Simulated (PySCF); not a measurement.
GaH (charge +1, doublet)

```json
{"atom": "Ga", "x (Å)": "0.0000", "y (Å)": "0.0000", "z (Å)": "-0.0244"}
{"atom": "H", "x (Å)": "0.0000", "y (Å)": "0.0000", "z (Å)": "1.6716"}
```

The calculation used PBE0/cc-pVDZ(-PP), non-relativistic Hamiltonian with scalar-relativistic core potentials where named, at a bond length of 1.696 Å in PySCF 2.14.0.

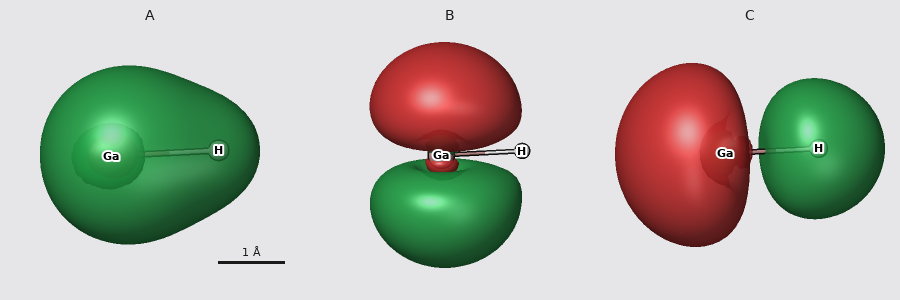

Figure 1. Three frontier β-spin orbitals, each drawn at the value that holds 80 % of its norm (green and red are the two phases), in no order; of a degenerate pair one member is drawn.

Name the orbitals and rank them from lowest to highest energy.

Answer. Orbital A: σ, occupied in this spin, −18.07 eV; mainly on Ga (85 %).
Orbital C: σ, empty in this spin, −10.70 eV; shared between the atoms (Ga 70 %, H 30 %).
Orbital B: π, empty in this spin, −7.98 eV; almost wholly on Ga.

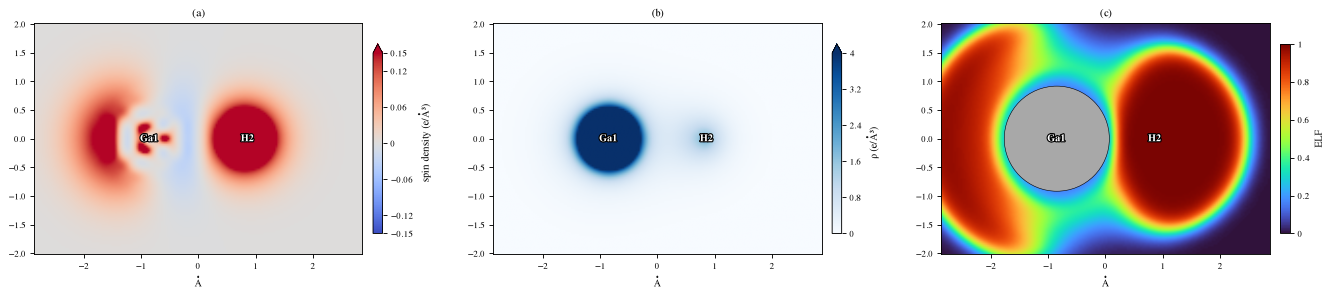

Figure 2. (a) spin density (α minus β); (b) total electron density; (c) electron localisation function on a plane that holds the molecular axis. Grey discs cover the atomic cores in the ELF map.

Describe what can be read from this map.

Answer. The plane passes through Ga and H nuclei.
Ga–H (1.70 Å): ρ at the midpoint is about 0.72 e/Å³; the ELF climbs to about 1 towards the hydrogen.
The unpaired spin (1 electron) lies mostly on Ga1 (about 0.6) and H2 (about 0.4), in electrons by Hirshfeld's partition.

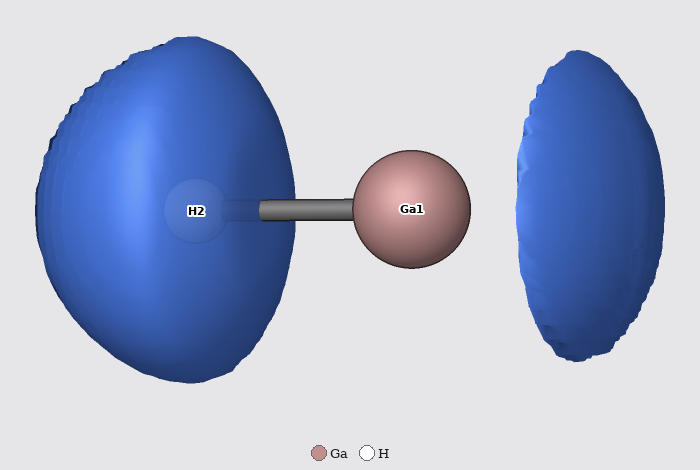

Figure 3. Isosurface of the ELF at 0.9 (blue), seen from one side. Core shells and regions of very low density are left out.

Describe the localisation domains.

Answer. The surface consists of one region around a hydrogen nucleus and one lobe on Ga, pointing away from the bonds (non-bonding electrons).
